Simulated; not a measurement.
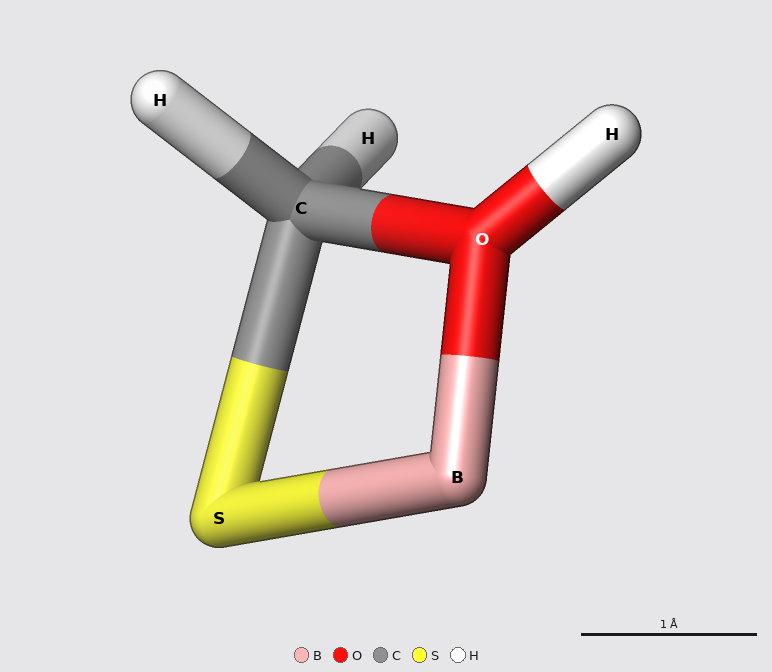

Starting geometry of the run.

The calculation was set up as follows.

```yaml
crystal:
  periodic: [false, false, false]
  atoms:
    - {symbol: B, position_ang: [-0.982674, 0.464082, -0.457678]}
    - {symbol: O, position_ang: [-0.299033, 0.590593, 0.722026]}
    - {symbol: C, position_ang: [0.732597, -0.325428, 0.380600]}
    - {symbol: S, position_ang: [0.089046, -0.736316, -1.289147]}
    - {symbol: H, position_ang: [-0.562009, 0.859696, 1.616077]}
    - {symbol: H, position_ang: [1.705340, 0.165330, 0.348730]}
    - {symbol: H, position_ang: [0.740498, -1.183626, 1.052552]}
basis:
  gaussian: {orbitals: def2-SVP}
hamiltonian: {xc: pbe, dispersion: d4}
relax: {f_tol: 0.03, max_steps: 250}
```

Command:

```sh
dft run in.yaml --threads 2 --pin off --events-out ev --progress --plain --max-ram 4352MiB
```

What the program printed (its end):

```
mean field -14625.99070954 eV, -537.4952447231 hartree, gradient 1.3e-5 eV, S^2 0.000000; 1 other end points of the search recorded, 0 dependent functions left out
the calculation of the forces begins
reference -14625.99073751 eV, -537.4952457510 hartree; 19, 19 occupied and 56, 56 virtual orbitals, 834 factors
Total energy: -14626.13937703 eV, -537.5007081526 hartree
Atom 0 at    -1.301963    -0.835732    -0.806638 Å, force    -0.007248    -0.005994     0.004177 eV/Å
Atom 1 at     0.495593     0.984008     1.279864 Å, force     0.014093     0.001061    -0.001679 eV/Å
Atom 2 at     0.676436    -0.118593     0.490491 Å, force    -0.011716    -0.001806     0.002488 eV/Å
Atom 3 at     0.101867     0.148128    -1.335402 Å, force     0.013580     0.004883     0.002291 eV/Å
Atom 4 at    -0.447611     1.032145     1.532351 Å, force    -0.009185    -0.000848    -0.000227 eV/Å
Atom 5 at     1.754922    -0.335076     0.374337 Å, force     0.001367     0.003687    -0.005611 eV/Å
Atom 6 at     0.144521    -1.040550     0.838157 Å, force    -0.000890    -0.000982    -0.001439 eV/Å
Dipole moment:     0.306616     0.124584     0.239307 e Å
```

The calculation behind this (7 atoms in its input) needed 40 s (wall time) on 2 threads of Arm Neoverse V2. The host was shared with other jobs. The program was a development build.
